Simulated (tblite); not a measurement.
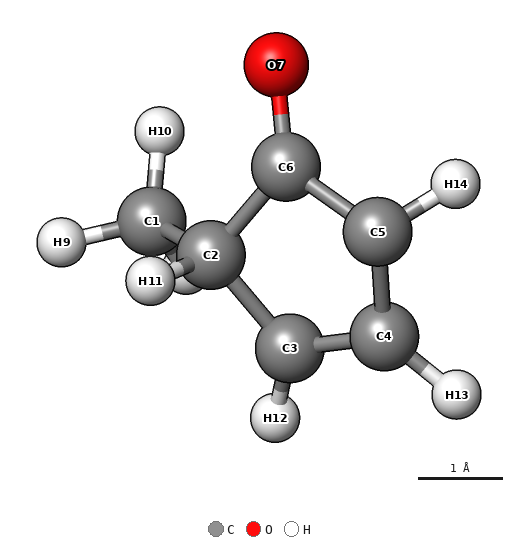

Figure 1. The starting structure (ball-and-stick view, seen at an oblique angle; atoms are numbered from 1 in the order of the input).

**C6H7O: geometry relaxation (part 1 of 2)**

C6H7O, multiplicity 2, computed with GFN2-xTB geometry optimisation, gas phase (tblite 0.8.0).

It belongs to a series of runs on one base structure; here: H removed from sp3 C.

**Input file**
```
{"job": {"kind": "relax", "xc": "GFN2-xTB", "basis": "xTB"}, "charge": 0, "multiplicity": 2}
C      1.750300    -0.226000     0.283600
C      0.490200     0.318100    -0.346500
C     -0.368300    -0.832100    -0.748100
C     -1.664000    -0.523900    -0.534900
C     -1.772500     0.844400     0.071300
C     -0.383100     1.080200     0.590500
O     -0.059400     1.752000     1.557900
H      1.679500    -1.321800     0.350700
H      2.621900     0.003000    -0.357600
H      1.958000     0.150100     1.304700
H      0.721200     0.954000    -1.217600
H     -0.034900    -1.777000    -1.175900
H     -2.501200    -1.216500    -0.741700
H     -2.438400     0.795000     0.941600
```

The first line tells a small driver script what to run in tblite; the rest is the geometry in Å.

Machine: 1 CPU thread, shared host.

Run as:
```bash
OMP_NUM_THREADS=1 python <driver script> task.json out
```

**Output**
```
step      E/eV     max force
  0    -554.02150    4.215
  1    -554.40274    2.832
  2    -554.69089    2.143
  3    -554.84704    1.259
  4    -554.97646    1.411
  5    -555.07032    0.931
  6    -555.11869    0.717
  7    -555.15989    0.584
  8    -555.17593    0.389
  9    -555.19466    0.434
 10    -555.21139    0.509
 11    -555.22468    0.364
 12    -555.23246    0.194
 13    -555.23869    0.249
 14    -555.24463    0.350
 15    -555.24947    0.248
 16    -555.25212    0.107
 17    -555.25393    0.103
 18    -555.25554    0.167
 19    -555.25684    0.136
 20    -555.25783    0.063
 21    -555.25864    0.064
 22    -555.25944    0.093
 23    -555.26022    0.088
 24    -555.26092    0.075
 25    -555.26157    0.061
 26    -555.26230    0.083
 27    -555.26322    0.093
 28    -555.26441    0.099
 29    -555.26599    0.108
 30    -555.26833    0.159
 31    -555.27219    0.231
 32    -555.27843    0.264
 33    -555.28582    0.309
 34    -555.29240    0.280
 35    -555.29199    0.436
 36    -555.30091    0.306
 37    -555.30440    0.222
 38    -555.31201    0.219
 39    -555.31379    0.178
 40    -555.32051    0.197
 41    -555.32442    0.158
 42    -555.32631    0.121
 43    -555.32780    0.121
 44    -555.32764    0.235
 45    -555.33099    0.214
 46    -555.33258    0.102
 47    -555.33415    0.060
 48    -555.33513    0.077
 49    -555.33605    0.080
 50    -555.33720    0.068
 51    -555.33815    0.067
 52    -555.33873    0.054
 53    -555.33910    0.064
 54    -555.33941    0.045
 55    -555.33972    0.047
 56    -555.34007    0.050
 57    -555.34050    0.046
 58    -555.34075    0.050
 59    -555.34098    0.040
 60    -555.34120    0.038
 61    -555.34143    0.038
 62    -555.34159    0.030
 63    -555.34170    0.027
 64    -555.34178    0.022
 65    -555.34186    0.024
 66    -555.34193    0.020
 67    -555.34199    0.022
 68    -555.34204    0.019
 69    -555.34210    0.018
 70    -555.34216    0.021
 71    -555.34222    0.021
 72    -555.34228    0.023
 73    -555.34237    0.025
 74    -555.34248    0.028
 75    -555.34261    0.025
 76    -555.34273    0.022
 77    -555.34282    0.024
 78    -555.34290    0.023
 79    -555.34299    0.021
 80    -555.34307    0.020
 81    -555.34312    0.018
 82    -555.34316    0.014
 83    -555.34319    0.014
 84    -555.34323    0.014
 85    -555.34328    0.022
 86    -555.34334    0.023
 87    -555.34338    0.014
 88    -555.34340    0.012
 89    -555.34341    0.009
```

**Trajectory as extended XYZ (Å, eV, eV/Å), 16 of the 90 frames kept, from step=0 to step=89**
```
14
Properties=species:S:1:pos:R:3:forces:R:3 step=0 energy=-554.02150
C     1.7503   -0.2260    0.2836    1.5410  -0.3270   0.2370
C     0.4902    0.3181   -0.3465    1.1100  -0.7740  -0.1750
C    -0.3683   -0.8321   -0.7481   -0.7970   0.0340  -0.8710
C    -1.6640   -0.5239   -0.5349   -0.7420   1.3110   0.1730
C    -1.7725    0.8444    0.0713    0.7870  -3.5420   2.1450
C    -0.3831    1.0802    0.5905   -1.0220   1.5440  -0.3010
O    -0.0594    1.7520    1.5579   -0.3580  -0.7000  -0.9100
H     1.6795   -1.3218    0.3507    0.1290   0.3590   0.1090
H     2.6219    0.0030   -0.3576   -0.2800  -0.1180   0.4720
H     1.9580    0.1501    1.3047   -0.2990   0.0220  -0.6580
H     0.7212    0.9540   -1.2176   -0.0450  -0.0940   0.2180
H    -0.0349   -1.7770   -1.1759    0.1290   0.4760   0.2190
H    -2.5012   -1.2165   -0.7417    0.5040   0.8340   0.1990
H    -2.4384    0.7950    0.9416   -0.6570   0.9760  -0.8580
14
Properties=species:S:1:pos:R:3:forces:R:3 step=6 energy=-555.11869
C     1.8056   -0.2476    0.2735    0.2470  -0.0650   0.0710
C     0.5242    0.2785   -0.3706    0.0660  -0.0950   0.1020
C    -0.3754   -0.7872   -0.8594   -0.2540  -0.2450   0.0880
C    -1.6748   -0.5169   -0.5226   -0.5200  -0.1270   0.4680
C    -1.7466    0.5777    0.3410   -0.0990  -0.0250  -0.1540
C    -0.4058    1.0464    0.5855   -0.3200   0.0590   0.6390
O    -0.0629    1.7924    1.4827    0.3160   0.2180  -0.2400
H     1.7310   -1.3337    0.3826    0.1500   0.2070   0.0250
H     2.6842   -0.0047   -0.3314   -0.1650  -0.1100   0.1860
H     1.9368    0.1822    1.2713   -0.0370   0.0030  -0.2450
H     0.7519    0.9408   -1.2070    0.1010   0.2260   0.0110
H    -0.0237   -1.7416   -1.1964    0.0640   0.0110  -0.4280
H    -2.5279   -1.1429   -0.7440    0.1280   0.0690  -0.1380
H    -2.6172    0.9559    0.8725    0.3230  -0.1270  -0.3850
14
Properties=species:S:1:pos:R:3:forces:R:3 step=12 energy=-555.23246
C     1.8124   -0.2551    0.2746    0.1130  -0.0430   0.1100
C     0.5072    0.2438   -0.3447    0.1080  -0.0160   0.1210
C    -0.4027   -0.8210   -0.8323    0.1180   0.0520  -0.0920
C    -1.6954   -0.5636   -0.4574    0.0450   0.0950  -0.0320
C    -1.7396    0.5435    0.3905    0.0240  -0.0640  -0.1760
C    -0.4050    1.0323    0.6298   -0.0610  -0.1640   0.0040
O    -0.0120    1.8592    1.4272   -0.0490   0.0720  -0.0570
H     1.7796   -1.3324    0.4081   -0.0090  -0.0470   0.0820
H     2.6915   -0.0174   -0.3192   -0.0950   0.0410  -0.0880
H     1.9343    0.2113    1.2479    0.0540   0.0160   0.0720
H     0.7460    0.9600   -1.1401   -0.1130  -0.0620  -0.0520
H    -0.0361   -1.7021   -1.3252   -0.0700   0.0050  -0.1630
H    -2.5513   -1.1388   -0.7742    0.0420   0.0180   0.1410
H    -2.6294    0.9796    0.7927   -0.1070   0.0980   0.1290
14
Properties=species:S:1:pos:R:3:forces:R:3 step=18 energy=-555.25554
C     1.8259   -0.2622    0.2957   -0.0540   0.0200  -0.0260
C     0.5125    0.2223   -0.3209   -0.0280   0.0640   0.0200
C    -0.3983   -0.8267   -0.8418    0.0180   0.0350   0.0140
C    -1.6882   -0.5632   -0.4601   -0.0210   0.0120   0.0080
C    -1.7418    0.5410    0.3877    0.0200  -0.0280   0.0090
C    -0.4082    1.0200    0.6381    0.0350  -0.0580  -0.1530
O    -0.0233    1.8848    1.3979   -0.0210   0.0610   0.0880
H     1.7979   -1.3385    0.4431    0.0210  -0.0040   0.0550
H     2.6760   -0.0161   -0.3340    0.0200  -0.0350   0.0100
H     1.9599    0.2203    1.2613    0.0490   0.0050  -0.0140
H     0.7214    0.9439   -1.1222    0.0520  -0.0460   0.0000
H    -0.0583   -1.6780   -1.4053   -0.0250   0.0450  -0.0130
H    -2.5464   -1.1399   -0.7520   -0.0680  -0.0520  -0.0290
H    -2.6295    0.9920    0.7904    0.0000  -0.0200   0.0310
14
Properties=species:S:1:pos:R:3:forces:R:3 step=24 energy=-555.26092
C     1.8274   -0.2633    0.3022   -0.0190   0.0080  -0.0030
C     0.5141    0.2260   -0.3176   -0.0300  -0.0260  -0.0290
C    -0.4027   -0.8184   -0.8446   -0.0100  -0.0280  -0.0260
C    -1.6956   -0.5680   -0.4605    0.0240   0.0260   0.0040
C    -1.7441    0.5357    0.3876   -0.0090   0.0220   0.0450
C    -0.4098    1.0244    0.6288   -0.0080   0.0140   0.0260
O    -0.0414    1.8925    1.3966   -0.0020  -0.0240  -0.0360
H     1.8028   -1.3367    0.4733   -0.0460   0.0060   0.0130
H     2.6754   -0.0334   -0.3367    0.0130  -0.0420  -0.0150
H     1.9829    0.2308    1.2583   -0.0190   0.0460  -0.0050
H     0.7421    0.9291   -1.1297    0.0160   0.0040   0.0230
H    -0.0703   -1.6534   -1.4342    0.0240  -0.0030  -0.0160
H    -2.5556   -1.1499   -0.7525    0.0670   0.0330   0.0080
H    -2.6260    0.9842    0.8071    0.0000  -0.0360   0.0110
14
Properties=species:S:1:pos:R:3:forces:R:3 step=30 energy=-555.26833
C     1.8180   -0.2634    0.3104    0.0520  -0.0480   0.0420
C     0.5132    0.2289   -0.3236    0.0730   0.0300  -0.0200
C    -0.4015   -0.8075   -0.8638    0.0050   0.0490  -0.0330
C    -1.6885   -0.5638   -0.4579   -0.0180  -0.0980  -0.0620
C    -1.7451    0.5243    0.4072    0.0310  -0.0660  -0.0350
C    -0.4118    1.0253    0.6206    0.0060   0.0920   0.1070
O    -0.0510    1.9044    1.3802    0.0750   0.0050  -0.0180
H     1.7605   -1.3241    0.5412   -0.0440   0.0080   0.0880
H     2.6715   -0.1073   -0.3472   -0.0720  -0.0130   0.0090
H     1.9935    0.2906    1.2307    0.0120  -0.0190  -0.0200
H     0.7846    0.9193   -1.1287   -0.0910   0.1180  -0.0550
H    -0.0735   -1.6181   -1.4904   -0.0070   0.0060   0.0290
H    -2.5395   -1.1479   -0.7556   -0.0920  -0.0500  -0.0160
H    -2.6312    0.9388    0.8546    0.0700  -0.0120  -0.0140
14
Properties=species:S:1:pos:R:3:forces:R:3 step=36 energy=-555.30091
C     1.7781   -0.2746    0.3438   -0.0960   0.1200  -0.0800
C     0.5235    0.2644   -0.3580   -0.0460   0.0430  -0.0180
C    -0.3929   -0.7493   -0.9481    0.0560  -0.0030   0.0490
C    -1.6690   -0.5737   -0.4808    0.0560  -0.0160   0.0890
C    -1.7126    0.4628    0.4508   -0.0030   0.0130  -0.0120
C    -0.4001    1.0409    0.6118    0.0440  -0.2500  -0.1700
O    -0.0376    1.9432    1.3426   -0.0730  -0.0430  -0.0080
H     1.5966   -1.2467    0.7967   -0.0520   0.0580  -0.0040
H     2.6065   -0.3546   -0.3547    0.0170  -0.0810   0.0270
H     2.0411    0.4371    1.1235    0.1070  -0.0510   0.0100
H     0.8455    0.9630   -1.1418   -0.0290   0.0210   0.0790
H    -0.0720   -1.5230   -1.6232    0.0330   0.0460  -0.0100
H    -2.5206   -1.1694   -0.7686    0.0440   0.0360   0.0170
H    -2.5871    0.7794    0.9839   -0.0570   0.1060   0.0330
14
Properties=species:S:1:pos:R:3:forces:R:3 step=42 energy=-555.32631
C     1.7411   -0.2674    0.3558    0.0150  -0.0170   0.0400
C     0.5277    0.3011   -0.3894    0.0100  -0.0200  -0.0010
C    -0.3768   -0.7118   -1.0024   -0.0260   0.0410   0.0240
C    -1.6435   -0.5980   -0.4846    0.0410   0.0070   0.0480
C    -1.6948    0.4089    0.4792    0.0390   0.0300   0.0090
C    -0.4000    1.0316    0.5936    0.0380   0.0140   0.0530
O    -0.0582    1.9469    1.3206   -0.0540  -0.0170   0.0020
H     1.4378   -1.1067    0.9778   -0.0050  -0.0330  -0.0300
H     2.5267   -0.5924   -0.3239   -0.0980  -0.0020  -0.0150
H     2.1387    0.5053    1.0114    0.0260   0.0180  -0.0680
H     0.8810    1.0194   -1.1381    0.0080  -0.0380  -0.0070
H    -0.0514   -1.4330   -1.7340   -0.0270   0.0690   0.0470
H    -2.4912   -1.1996   -0.7705    0.0710  -0.0230   0.0080
H    -2.5379    0.6952    1.0822   -0.0390  -0.0280  -0.1110
14
Properties=species:S:1:pos:R:3:forces:R:3 step=47 energy=-555.33415
C     1.7322   -0.2697    0.3627    0.0210  -0.0290  -0.0010
C     0.5307    0.3111   -0.3883   -0.0110   0.0300   0.0030
C    -0.3718   -0.6955   -1.0105    0.0120   0.0040   0.0200
C    -1.6317   -0.6070   -0.4774    0.0170   0.0080   0.0070
C    -1.6861    0.3953    0.4895   -0.0300   0.0150   0.0090
C    -0.3986    1.0337    0.5997   -0.0420   0.0210  -0.0110
O    -0.0744    1.9564    1.3245    0.0200  -0.0090   0.0050
H     1.3996   -1.0688    1.0224    0.0450   0.0220   0.0210
H     2.4832   -0.6633   -0.3181   -0.0460  -0.0120  -0.0370
H     2.1804    0.5212    0.9618   -0.0060  -0.0570  -0.0100
H     0.8960    1.0218   -1.1365    0.0120   0.0240  -0.0020
H    -0.0532   -1.3899   -1.7672    0.0170   0.0010   0.0090
H    -2.4692   -1.2203   -0.7663    0.0290  -0.0050   0.0240
H    -2.5378    0.6746    1.0816   -0.0390  -0.0130  -0.0390
```

Timing: the GFN2-xTB geometry optimisation behind this (14 atoms in its input) needed 0.34 s (wall time) on one thread of Arm Neoverse V2, with a peak memory of 0.18 GiB. The machine was shared with other jobs, which can slow a run.
